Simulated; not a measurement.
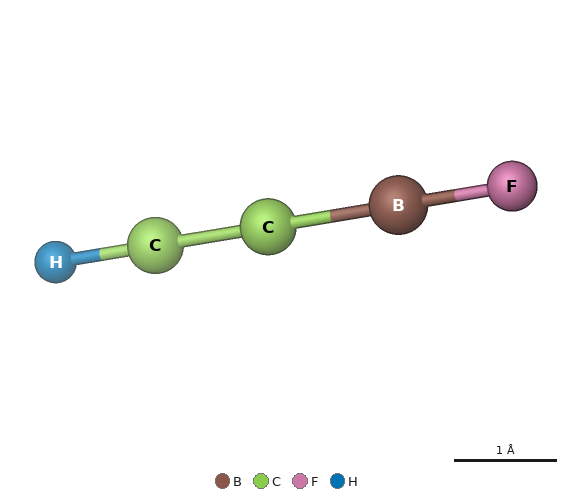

Depth is shown by fading: the farther an atom, the more it takes the colour of the background. The species has charge +1 and is a spin singlet. Computed geometry: PBE-D4/def2-SVP optimisation. No frequency run is at hand to confirm it as a minimum. Masses are those of the most abundant isotopes; constants are for the rigid equilibrium geometry.

Q: What kind of rotor is it, and what are its rotational constants in MHz?

A: A linear rotor (C∞v) with B = 3664 MHz.

Cost: the run behind this (5 atoms in its input) took 11 s of wall time on 2 threads of Intel Xeon 6975P-C. The host was shared with other jobs. The program was a development build.
